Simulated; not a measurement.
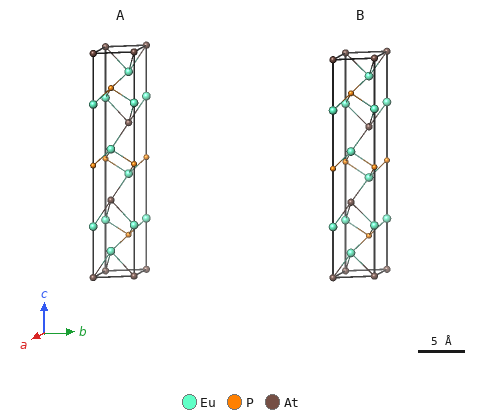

Two geometries of a crystal of Eu₂PAt (built on the Eu2PI-type type) (coarse preliminary run), drawn at one scale. One is the start of a relaxation, the other its converged end. The picture is a ball-and-stick view of the conventional cell (3 times the calculation's cell), seen slightly off an axis. Lengths and directions refer to the drawn axes.

Level of theory: DFT PBE+U, scalar-relativistic, plane waves, PAW. Settings: plane-wave cutoff 600 eV; k-point mesh 6 × 6 × 6; occupations gaussian; smearing width 0.05 eV; U Eu 6.0 eV; collinear spin; cell relaxed at fixed volume; force threshold 0.04 eV/Å; at most 40 steps.

Question: Which of the two is the end point?

Answer: Structure A is the relaxed one. The largest moves relative to the cell, 0.13 Å, are those of Eu atoms. P and At stay in place. The drawn cell changes at constant volume: a = b 4.705 → 4.640 Å (−1.4 %), c 24.479 → 25.172 Å (+2.8 %). Near-neighbour distances that change, for instance: At–Eu 3.668 → 3.781 Å, Eu–P 3.161 → 3.084 Å. Among the angles between lasting bonds that change: Eu–At–Eu 79.8° → 75.7°, Eu–At–Eu 100.2° → 104.3°, At–Eu–At 79.8° → 75.7°. The space group stays R-3m (No. 166). Over 4 accepted moves (5 points after the start) the energy falls by 26.2 meV per atom. Largest force component: 0.71 eV/Å at the start, 0.0041 eV/Å at the end. The pressure goes from −3.36 to −2.60 GPa. The SCF was repeated once at an unchanged geometry on a basis and grid sized afresh for the cell, which shifted the energy by 0.1 meV per atom at most. The run took roughly 12 core-minutes on a shared host.

Limits of the set-up: the cutoff lies below the recommended one.
